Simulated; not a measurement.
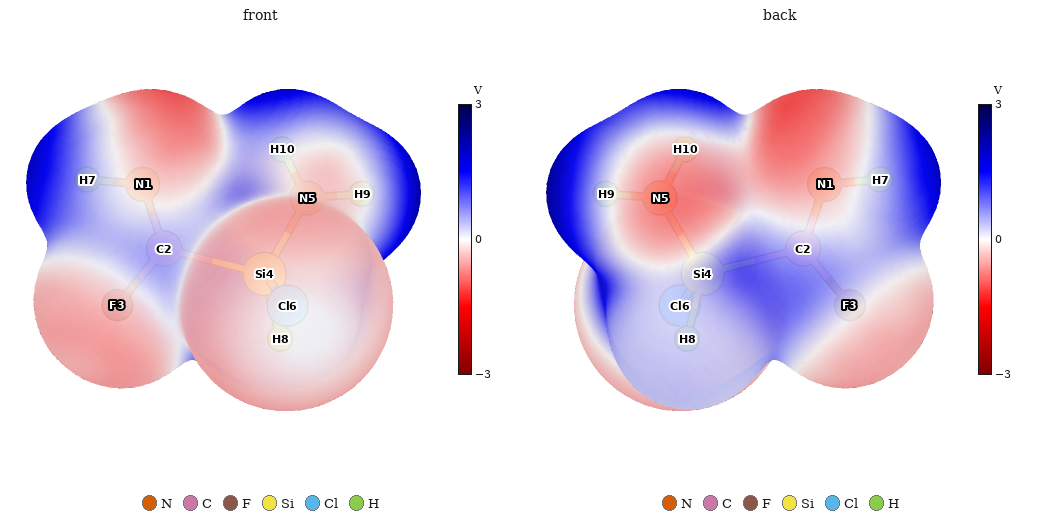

CH₄ClFN₂Si (SMILES N=C(F)[SiH](N)Cl). The molecular electrostatic potential painted on the density surface at 0.002 e/bohr³, seen from the front and from behind; the colour scale runs from red (negative) to blue (positive).

Geometry: PBE0-D4/def2-TZVP.

Computed with an electronic-structure code, RKS PBE0-D4/def2-TZVPP.

```xyz
10

N     1.5367   -1.0571   -0.1977
C     0.5278   -0.7065   -0.8419
F     0.3145   -1.0914   -2.1226
Si   -0.7932    0.4401   -0.1147
N    -0.4363    0.4933    1.5320
Cl   -0.6240    2.2146   -1.1504
H     2.1700   -1.6483   -0.7385
H    -2.1630   -0.0374   -0.3851
H    -0.9609    1.0325    2.1989
H     0.5116    0.3090    1.8231
```

Q: Which sites attract a positive test charge, and which a negative one?

A: A positive charge is drawn to the negative regions and a negative charge to the positive ones. The most negative region (about −1.0 V, or −23 kcal/mol for a unit charge) lies over N1, the most positive (about +2.2 V, or +51 kcal/mol for a unit charge) over H9. N1 is a likely acceptor of a hydrogen bond.

Run time: the PBE0-D4/def2-TZVPP single point behind this (10 atoms in its input) needed 1.9 s (wall time) on 4 threads of Intel Xeon 6975P-C. The command was `dft run in.yaml --threads 4 --pin off --events-out ev --progress --plain --max-ram 10444MiB`. The host was shared, so the time is rough. The program was a development build.
